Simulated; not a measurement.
Run report: HfH3ClO3F, molecular dynamics (part 1 of 4)

HfH3ClO3F, multiplicity 2, computed with UHF/def2-SVP.

It belongs to a series of runs on one base structure; here: dynamics from the highest image of the converged band. Figures and captions count atoms from 1; the log counts them from 0 in places.

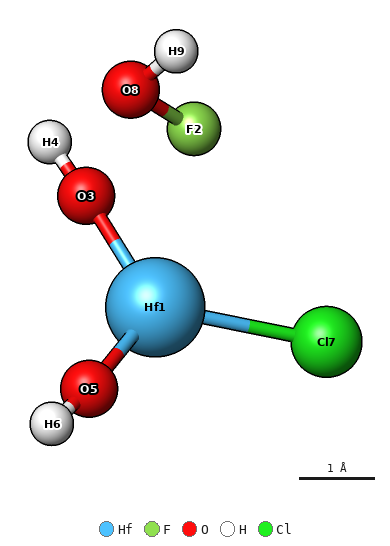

**Figure 1.** The structure as given in the input (ball-and-stick view, seen at an oblique angle; atoms are numbered from 1 in the order of the input). Sticks mark near contacts.

The input:
```yaml
crystal:
  periodic: [false, false, false]
  atoms:
    - { symbol: Hf, position_ang: [-0.130012, -0.266164, -0.981736] }
    - { symbol: F, position_ang: [-0.363595, -0.719703, 2.757503] }
    - { symbol: O, position_ang: [1.772687, -0.318188, -0.653767] }
    - { symbol: H, position_ang: [2.692119, -0.295589, -0.467379] }
    - { symbol: O, position_ang: [-1.123535, 1.357634, -0.652308] }
    - { symbol: H, position_ang: [-1.528147, 2.181543, -0.456858] }
    - { symbol: Cl, position_ang: [-1.280231, -2.254941, -1.74139] }
    - { symbol: O, position_ang: [-0.088602, 0.105032, 3.809328] }
    - { symbol: H, position_ang: [-0.339383, -0.451626, 4.538205] }
magnetization:
  spin_polarized: true
  initial_magnetization: 1
basis:
  gaussian: { orbitals: def2-SVP }
hamiltonian:
  xc: hf
md:
  timestep: 0.5
  n_steps: 200
  ensemble: nve
  temperature: 300.0
  initial_velocities: maxwell_boltzmann
  seed: 10325
```

Hardware: 4 threads of Arm Neoverse V1, 24 GiB of memory available, shared host.

Launch command:
```bash
dft run input.yaml --threads 4 --pin off --max-ram 5120MiB --backend cpu --events-out ev --progress --plain --runs-dir out
```

Output:
```
Engine: dft, aarch64-unknown-linux-gnu
Functional definition: HF
  exchange = exact_x
  correlation = 0
1235 factors; integrals over basis functions are off by at most 2.6e-4 eV
mean field evaluation 1: about -22643.2221 eV, gradient 4.0e1 eV
mean field evaluation 2: about -22643.2264 eV, gradient 4.0e1 eV
mean field evaluation 4: about -22650.4016 eV, gradient 3.3e0 eV
mean field evaluation 8: about -22650.6721 eV, gradient 2.5e-1 eV
mean field evaluation 16: about -22649.0140 eV, gradient 2.8e-1 eV
mean field -22650.67380663 eV, -832.3969092154 hartree, gradient 2.1e-5 eV, S^2 0.753914; 0 other end points of the search recorded, 0 dependent functions left out
the calculation of the forces begins
reference -22650.67380663 eV, -832.3969092154 hartree; 33, 32 occupied and 88, 89 virtual orbitals, 1235 factors
md step     0: t =     0.00 fs  T =   300.0 K  F+E_penalty+E_count = -22650.67380663 eV  E_kin = 0.271446 eV  conserved = -22650.40236063 eV  (62 SCF iters)
these checks for a lower state are left out or cut short: starts, cluster_reference, orbital_swaps, neighbouring_geometries, increment
1235 factors; integrals over basis functions are off by at most 2.6e-4 eV
mean field -22650.65994028 eV, -832.3963996365 hartree, gradient 7.1e-5 eV, S^2 0.753919; 0 other end points of the search recorded, 0 dependent functions left out
the calculation of the forces begins
reference -22650.65994028 eV, -832.3963996365 hartree; 33, 32 occupied and 88, 89 virtual orbitals, 1235 factors
md step     1: t =     0.50 fs  T =   285.4 K  F+E_penalty+E_count = -22650.65994028 eV  E_kin = 0.258268 eV  conserved = -22650.40167192 eV  (40 SCF iters)
[... from here on the SCF iterations and repeated set-up lines of each step are left out, up to the last step ...]
md step     2: t =     1.00 fs  T =   251.1 K  F+E_penalty+E_count = -22650.62766756 eV  E_kin = 0.227221 eV  conserved = -22650.40044632 eV  (41 SCF iters)
md step     3: t =     1.50 fs  T =   216.8 K  F+E_penalty+E_count = -22650.59552098 eV  E_kin = 0.196145 eV  conserved = -22650.39937647 eV  (42 SCF iters)
md step     4: t =     2.00 fs  T =   200.1 K  F+E_penalty+E_count = -22650.58000143 eV  E_kin = 0.181033 eV  conserved = -22650.39896803 eV  (42 SCF iters)
md step     5: t =     2.50 fs  T =   207.9 K  F+E_penalty+E_count = -22650.58749913 eV  E_kin = 0.188128 eV  conserved = -22650.39937117 eV  (42 SCF iters)
md step     6: t =     3.00 fs  T =   233.7 K  F+E_penalty+E_count = -22650.61180161 eV  E_kin = 0.211434 eV  conserved = -22650.40036726 eV  (41 SCF iters)
md step     7: t =     3.50 fs  T =   260.8 K  F+E_penalty+E_count = -22650.63748748 eV  E_kin = 0.235992 eV  conserved = -22650.40149526 eV  (41 SCF iters)
md step     8: t =     4.00 fs  T =   270.9 K  F+E_penalty+E_count = -22650.64733436 eV  E_kin = 0.245143 eV  conserved = -22650.40219181 eV  (40 SCF iters)
md step     9: t =     4.50 fs  T =   253.5 K  F+E_penalty+E_count = -22650.63134666 eV  E_kin = 0.229402 eV  conserved = -22650.40194510 eV  (41 SCF iters)
md step    10: t =     5.00 fs  T =   214.2 K  F+E_penalty+E_count = -22650.59443371 eV  E_kin = 0.193774 eV  conserved = -22650.40065951 eV  (41 SCF iters)
md step    11: t =     5.50 fs  T =   174.5 K  F+E_penalty+E_count = -22650.55698477 eV  E_kin = 0.157883 eV  conserved = -22650.39910207 eV  (44 SCF iters)
md step    12: t =     6.00 fs  T =   159.2 K  F+E_penalty+E_count = -22650.54264933 eV  E_kin = 0.144069 eV  conserved = -22650.39858070 eV  (43 SCF iters)
md step    13: t =     6.50 fs  T =   176.3 K  F+E_penalty+E_count = -22650.55917295 eV  E_kin = 0.159563 eV  conserved = -22650.39961001 eV  (43 SCF iters)
md step    14: t =     7.00 fs  T =   209.8 K  F+E_penalty+E_count = -22650.59112378 eV  E_kin = 0.189864 eV  conserved = -22650.40125937 eV  (42 SCF iters)
md step    15: t =     7.50 fs  T =   233.2 K  F+E_penalty+E_count = -22650.61326177 eV  E_kin = 0.211035 eV  conserved = -22650.40222663 eV  (42 SCF iters)
md step    16: t =     8.00 fs  T =   229.8 K  F+E_penalty+E_count = -22650.60991953 eV  E_kin = 0.207903 eV  conserved = -22650.40201627 eV  (41 SCF iters)
md step    17: t =     8.50 fs  T =   201.5 K  F+E_penalty+E_count = -22650.58328997 eV  E_kin = 0.182319 eV  conserved = -22650.40097111 eV  (41 SCF iters)
md step    18: t =     9.00 fs  T =   164.8 K  F+E_penalty+E_count = -22650.54887428 eV  E_kin = 0.149114 eV  conserved = -22650.39976040 eV  (43 SCF iters)
md step    19: t =     9.50 fs  T =   139.5 K  F+E_penalty+E_count = -22650.52521468 eV  E_kin = 0.126220 eV  conserved = -22650.39899452 eV  (43 SCF iters)
md step    20: t =    10.00 fs  T =   138.3 K  F+E_penalty+E_count = -22650.52419007 eV  E_kin = 0.125180 eV  conserved = -22650.39901002 eV  (44 SCF iters)
md step    21: t =    10.50 fs  T =   161.2 K  F+E_penalty+E_count = -22650.54558787 eV  E_kin = 0.145814 eV  conserved = -22650.39977350 eV  (43 SCF iters)
md step    22: t =    11.00 fs  T =   195.2 K  F+E_penalty+E_count = -22650.57756128 eV  E_kin = 0.176630 eV  conserved = -22650.40093079 eV  (43 SCF iters)
md step    23: t =    11.50 fs  T =   221.4 K  F+E_penalty+E_count = -22650.60228715 eV  E_kin = 0.200350 eV  conserved = -22650.40193758 eV  (43 SCF iters)
md step    24: t =    12.00 fs  T =   223.8 K  F+E_penalty+E_count = -22650.60473609 eV  E_kin = 0.202536 eV  conserved = -22650.40220014 eV  (42 SCF iters)
md step    25: t =    12.50 fs  T =   199.5 K  F+E_penalty+E_count = -22650.58190879 eV  E_kin = 0.180554 eV  conserved = -22650.40135446 eV  (42 SCF iters)
md step    26: t =    13.00 fs  T =   163.6 K  F+E_penalty+E_count = -22650.54776564 eV  E_kin = 0.148001 eV  conserved = -22650.39976442 eV  (41 SCF iters)
md step    27: t =    13.50 fs  T =   141.7 K  F+E_penalty+E_count = -22650.52681740 eV  E_kin = 0.128176 eV  conserved = -22650.39864142 eV  (42 SCF iters)
md step    28: t =    14.00 fs  T =   151.3 K  F+E_penalty+E_count = -22650.53591225 eV  E_kin = 0.136889 eV  conserved = -22650.39902299 eV  (41 SCF iters)
md step    29: t =    14.50 fs  T =   186.5 K  F+E_penalty+E_count = -22650.56934635 eV  E_kin = 0.168787 eV  conserved = -22650.40055949 eV  (71 SCF iters)
md step    30: t =    15.00 fs  T =   223.2 K  F+E_penalty+E_count = -22650.60385991 eV  E_kin = 0.201928 eV  conserved = -22650.40193157 eV  (40 SCF iters)
md step    31: t =    15.50 fs  T =   238.3 K  F+E_penalty+E_count = -22650.61788014 eV  E_kin = 0.215638 eV  conserved = -22650.40224191 eV  (41 SCF iters)
md step    32: t =    16.00 fs  T =   225.5 K  F+E_penalty+E_count = -22650.60553019 eV  E_kin = 0.204003 eV  conserved = -22650.40152767 eV  (40 SCF iters)
md step    33: t =    16.50 fs  T =   195.2 K  F+E_penalty+E_count = -22650.57694882 eV  E_kin = 0.176594 eV  conserved = -22650.40035463 eV  (39 SCF iters)
md step    34: t =    17.00 fs  T =   166.4 K  F+E_penalty+E_count = -22650.54991575 eV  E_kin = 0.150559 eV  conserved = -22650.39935717 eV  (40 SCF iters)
md step    35: t =    17.50 fs  T =   155.7 K  F+E_penalty+E_count = -22650.53984181 eV  E_kin = 0.140852 eV  conserved = -22650.39898966 eV  (39 SCF iters)
md step    36: t =    18.00 fs  T =   169.2 K  F+E_penalty+E_count = -22650.55245302 eV  E_kin = 0.153057 eV  conserved = -22650.39939590 eV  (39 SCF iters)
md step    37: t =    18.50 fs  T =   200.1 K  F+E_penalty+E_count = -22650.58142872 eV  E_kin = 0.181042 eV  conserved = -22650.40038624 eV  (39 SCF iters)
md step    38: t =    19.00 fs  T =   232.0 K  F+E_penalty+E_count = -22650.61142423 eV  E_kin = 0.209908 eV  conserved = -22650.40151581 eV  (38 SCF iters)
md step    39: t =    19.50 fs  T =   246.5 K  F+E_penalty+E_count = -22650.62527174 eV  E_kin = 0.223076 eV  conserved = -22650.40219623 eV  (38 SCF iters)
md step    40: t =    20.00 fs  T =   233.7 K  F+E_penalty+E_count = -22650.61332946 eV  E_kin = 0.211437 eV  conserved = -22650.40189247 eV  (39 SCF iters)
md step    41: t =    20.50 fs  T =   199.8 K  F+E_penalty+E_count = -22650.58138595 eV  E_kin = 0.180824 eV  conserved = -22650.40056150 eV  (39 SCF iters)
md step    42: t =    21.00 fs  T =   167.3 K  F+E_penalty+E_count = -22650.55041035 eV  E_kin = 0.151342 eV  conserved = -22650.39906875 eV  (39 SCF iters)
md step    43: t =    21.50 fs  T =   159.5 K  F+E_penalty+E_count = -22650.54301548 eV  E_kin = 0.144314 eV  conserved = -22650.39870194 eV  (40 SCF iters)
md step    44: t =    22.00 fs  T =   182.2 K  F+E_penalty+E_count = -22650.56469110 eV  E_kin = 0.164885 eV  conserved = -22650.39980565 eV  (39 SCF iters)
md step    45: t =    22.50 fs  T =   218.3 K  F+E_penalty+E_count = -22650.59889732 eV  E_kin = 0.197536 eV  conserved = -22650.40136144 eV  (40 SCF iters)
md step    46: t =    23.00 fs  T =   242.6 K  F+E_penalty+E_count = -22650.62168585 eV  E_kin = 0.219512 eV  conserved = -22650.40217352 eV  (38 SCF iters)
md step    47: t =    23.50 fs  T =   240.7 K  F+E_penalty+E_count = -22650.61964845 eV  E_kin = 0.217760 eV  conserved = -22650.40188858 eV  (39 SCF iters)
md step    48: t =    24.00 fs  T =   215.8 K  F+E_penalty+E_count = -22650.59612031 eV  E_kin = 0.195228 eV  conserved = -22650.40089225 eV  (38 SCF iters)
md step    49: t =    24.50 fs  T =   183.6 K  F+E_penalty+E_count = -22650.56590784 eV  E_kin = 0.166106 eV  conserved = -22650.39980136 eV  (40 SCF iters)
md step    50: t =    25.00 fs  T =   162.0 K  F+E_penalty+E_count = -22650.54576120 eV  E_kin = 0.146624 eV  conserved = -22650.39913692 eV  (39 SCF iters)
md step    51: t =    25.50 fs  T =   162.3 K  F+E_penalty+E_count = -22650.54601529 eV  E_kin = 0.146845 eV  conserved = -22650.39917023 eV  (39 SCF iters)
md step    52: t =    26.00 fs  T =   183.8 K  F+E_penalty+E_count = -22650.56615502 eV  E_kin = 0.166285 eV  conserved = -22650.39986966 eV  (40 SCF iters)
md step    53: t =    26.50 fs  T =   214.8 K  F+E_penalty+E_count = -22650.59527416 eV  E_kin = 0.194336 eV  conserved = -22650.40093814 eV  (38 SCF iters)
md step    54: t =    27.00 fs  T =   237.6 K  F+E_penalty+E_count = -22650.61691087 eV  E_kin = 0.215026 eV  conserved = -22650.40188463 eV  (40 SCF iters)
md step    55: t =    27.50 fs  T =   237.5 K  F+E_penalty+E_count = -22650.61700532 eV  E_kin = 0.214877 eV  conserved = -22650.40212847 eV  (40 SCF iters)
md step    56: t =    28.00 fs  T =   211.7 K  F+E_penalty+E_count = -22650.59286047 eV  E_kin = 0.191556 eV  conserved = -22650.40130407 eV  (39 SCF iters)
md step    57: t =    28.50 fs  T =   174.9 K  F+E_penalty+E_count = -22650.55804126 eV  E_kin = 0.158257 eV  conserved = -22650.39978413 eV  (41 SCF iters)
md step    58: t =    29.00 fs  T =   151.6 K  F+E_penalty+E_count = -22650.53589594 eV  E_kin = 0.137137 eV  conserved = -22650.39875871 eV  (43 SCF iters)
md step    59: t =    29.50 fs  T =   157.6 K  F+E_penalty+E_count = -22650.54178157 eV  E_kin = 0.142601 eV  conserved = -22650.39918037 eV  (41 SCF iters)
md step    60: t =    30.00 fs  T =   186.5 K  F+E_penalty+E_count = -22650.56942554 eV  E_kin = 0.168784 eV  conserved = -22650.40064193 eV  (42 SCF iters)
md step    61: t =    30.50 fs  T =   215.3 K  F+E_penalty+E_count = -22650.59671839 eV  E_kin = 0.194842 eV  conserved = -22650.40187634 eV  (42 SCF iters)
md step    62: t =    31.00 fs  T =   223.4 K  F+E_penalty+E_count = -22650.60419916 eV  E_kin = 0.202113 eV  conserved = -22650.40208655 eV  (41 SCF iters)
md step    63: t =    31.50 fs  T =   205.8 K  F+E_penalty+E_count = -22650.58756890 eV  E_kin = 0.186201 eV  conserved = -22650.40136775 eV  (41 SCF iters)
md step    64: t =    32.00 fs  T =   173.3 K  F+E_penalty+E_count = -22650.55708292 eV  E_kin = 0.156802 eV  conserved = -22650.40028126 eV  (42 SCF iters)
md step    65: t =    32.50 fs  T =   143.5 K  F+E_penalty+E_count = -22650.52922321 eV  E_kin = 0.129818 eV  conserved = -22650.39940520 eV  (84 SCF iters)
md step    66: t =    33.00 fs  T =   130.9 K  F+E_penalty+E_count = -22650.51756725 eV  E_kin = 0.118457 eV  conserved = -22650.39911015 eV  (42 SCF iters)
md step    67: t =    33.50 fs  T =   140.7 K  F+E_penalty+E_count = -22650.52675618 eV  E_kin = 0.127275 eV  conserved = -22650.39948152 eV  (42 SCF iters)
md step    68: t =    34.00 fs  T =   166.5 K  F+E_penalty+E_count = -22650.55099738 eV  E_kin = 0.150648 eV  conserved = -22650.40034947 eV  (43 SCF iters)
md step    69: t =    34.50 fs  T =   193.9 K  F+E_penalty+E_count = -22650.57678707 eV  E_kin = 0.175432 eV  conserved = -22650.40135503 eV  (44 SCF iters)
md step    70: t =    35.00 fs  T =   206.5 K  F+E_penalty+E_count = -22650.58883162 eV  E_kin = 0.186841 eV  conserved = -22650.40199110 eV  (42 SCF iters)
md step    71: t =    35.50 fs  T =   195.0 K  F+E_penalty+E_count = -22650.57816445 eV  E_kin = 0.176423 eV  conserved = -22650.40174168 eV  (42 SCF iters)
md step    72: t =    36.00 fs  T =   164.9 K  F+E_penalty+E_count = -22650.54972965 eV  E_kin = 0.149209 eV  conserved = -22650.40052070 eV  (43 SCF iters)
md step    73: t =    36.50 fs  T =   136.7 K  F+E_penalty+E_count = -22650.52277728 eV  E_kin = 0.123654 eV  conserved = -22650.39912367 eV  (40 SCF iters)
md step    74: t =    37.00 fs  T =   132.2 K  F+E_penalty+E_count = -22650.51840893 eV  E_kin = 0.119623 eV  conserved = -22650.39878578 eV  (41 SCF iters)
md step    75: t =    37.50 fs  T =   156.7 K  F+E_penalty+E_count = -22650.54163929 eV  E_kin = 0.141793 eV  conserved = -22650.39984673 eV  (43 SCF iters)
md step    76: t =    38.00 fs  T =   193.7 K  F+E_penalty+E_count = -22650.57659665 eV  E_kin = 0.175275 eV  conserved = -22650.40132141 eV  (43 SCF iters)
md step    77: t =    38.50 fs  T =   219.5 K  F+E_penalty+E_count = -22650.60064286 eV  E_kin = 0.198589 eV  conserved = -22650.40205426 eV  (45 SCF iters)
md step    78: t =    39.00 fs  T =   221.0 K  F+E_penalty+E_count = -22650.60165834 eV  E_kin = 0.199930 eV  conserved = -22650.40172820 eV  (45 SCF iters)
md step    79: t =    39.50 fs  T =   202.1 K  F+E_penalty+E_count = -22650.58363524 eV  E_kin = 0.182875 eV  conserved = -22650.40076011 eV  (43 SCF iters)
md step    80: t =    40.00 fs  T =   178.1 K  F+E_penalty+E_count = -22650.56092863 eV  E_kin = 0.161157 eV  conserved = -22650.39977150 eV  (43 SCF iters)
md step    81: t =    40.50 fs  T =   165.2 K  F+E_penalty+E_count = -22650.54870880 eV  E_kin = 0.149474 eV  conserved = -22650.39923476 eV  (43 SCF iters)
md step    82: t =    41.00 fs  T =   172.5 K  F+E_penalty+E_count = -22650.55537871 eV  E_kin = 0.156043 eV  conserved = -22650.39933582 eV  (43 SCF iters)
md step    83: t =    41.50 fs  T =   198.3 K  F+E_penalty+E_count = -22650.57941826 eV  E_kin = 0.179429 eV  conserved = -22650.39998966 eV  (42 SCF iters)
md step    84: t =    42.00 fs  T =   231.7 K  F+E_penalty+E_count = -22650.61061698 eV  E_kin = 0.209684 eV  conserved = -22650.40093321 eV  (42 SCF iters)
md step    85: t =    42.50 fs  T =   257.1 K  F+E_penalty+E_count = -22650.63439756 eV  E_kin = 0.232626 eV  conserved = -22650.40177200 eV  (41 SCF iters)
md step    86: t =    43.00 fs  T =   261.2 K  F+E_penalty+E_count = -22650.63833984 eV  E_kin = 0.236338 eV  conserved = -22650.40200209 eV  (41 SCF iters)
md step    87: t =    43.50 fs  T =   241.7 K  F+E_penalty+E_count = -22650.61998755 eV  E_kin = 0.218731 eV  conserved = -22650.40125663 eV  (41 SCF iters)
md step    88: t =    44.00 fs  T =   212.1 K  F+E_penalty+E_count = -22650.59173560 eV  E_kin = 0.191891 eV  conserved = -22650.39984505 eV  (42 SCF iters)
md step    89: t =    44.50 fs  T =   194.9 K  F+E_penalty+E_count = -22650.57527128 eV  E_kin = 0.176376 eV  conserved = -22650.39889546 eV  (42 SCF iters)
md step    90: t =    45.00 fs  T =   204.9 K  F+E_penalty+E_count = -22650.58474915 eV  E_kin = 0.185411 eV  conserved = -22650.39933801 eV  (42 SCF iters)
md step    91: t =    45.50 fs  T =   235.2 K  F+E_penalty+E_count = -22650.61355535 eV  E_kin = 0.212788 eV  conserved = -22650.40076694 eV  (40 SCF iters)
md step    92: t =    46.00 fs  T =   263.2 K  F+E_penalty+E_count = -22650.64011240 eV  E_kin = 0.238189 eV  conserved = -22650.40192300 eV  (40 SCF iters)
md step    93: t =    46.50 fs  T =   269.9 K  F+E_penalty+E_count = -22650.64620961 eV  E_kin = 0.244173 eV  conserved = -22650.40203626 eV  (40 SCF iters)
md step    94: t =    47.00 fs  T =   251.8 K  F+E_penalty+E_count = -22650.62905420 eV  E_kin = 0.227800 eV  conserved = -22650.40125425 eV  (40 SCF iters)
md step    95: t =    47.50 fs  T =   220.7 K  F+E_penalty+E_count = -22650.59985048 eV  E_kin = 0.199662 eV  conserved = -22650.40018821 eV  (39 SCF iters)
md step    96: t =    48.00 fs  T =   193.8 K  F+E_penalty+E_count = -22650.57473593 eV  E_kin = 0.175316 eV  conserved = -22650.39941961 eV  (39 SCF iters)
md step    97: t =    48.50 fs  T =   183.9 K  F+E_penalty+E_count = -22650.56563809 eV  E_kin = 0.166382 eV  conserved = -22650.39925652 eV  (39 SCF iters)
md step    98: t =    49.00 fs  T =   194.0 K  F+E_penalty+E_count = -22650.57519919 eV  E_kin = 0.175503 eV  conserved = -22650.39969578 eV  (38 SCF iters)
md step    99: t =    49.50 fs  T =   216.7 K  F+E_penalty+E_count = -22650.59660815 eV  E_kin = 0.196086 eV  conserved = -22650.40052254 eV  (38 SCF iters)
md step   100: t =    50.00 fs  T =   238.3 K  F+E_penalty+E_count = -22650.61699927 eV  E_kin = 0.215589 eV  conserved = -22650.40141063 eV  (37 SCF iters)
md step   101: t =    50.50 fs  T =   244.2 K  F+E_penalty+E_count = -22650.62289763 eV  E_kin = 0.220969 eV  conserved = -22650.40192911 eV  (38 SCF iters)
md step   102: t =    51.00 fs  T =   227.2 K  F+E_penalty+E_count = -22650.60719252 eV  E_kin = 0.205571 eV  conserved = -22650.40162201 eV  (38 SCF iters)
md step   103: t =    51.50 fs  T =   193.8 K  F+E_penalty+E_count = -22650.57577013 eV  E_kin = 0.175344 eV  conserved = -22650.40042603 eV  (35 SCF iters)
md step   104: t =    52.00 fs  T =   164.0 K  F+E_penalty+E_count = -22650.54749773 eV  E_kin = 0.148362 eV  conserved = -22650.39913580 eV  (38 SCF iters)
md step   105: t =    52.50 fs  T =   157.9 K  F+E_penalty+E_count = -22650.54180612 eV  E_kin = 0.142863 eV  conserved = -22650.39894344 eV  (36 SCF iters)
md step   106: t =    53.00 fs  T =   178.4 K  F+E_penalty+E_count = -22650.56147728 eV  E_kin = 0.161387 eV  conserved = -22650.40009062 eV  (38 SCF iters)
```

The run behind this (9 atoms in its input) needed 5.9 min of wall time on 4 threads of Arm Neoverse V1. The machine was shared, and the program was a development build.
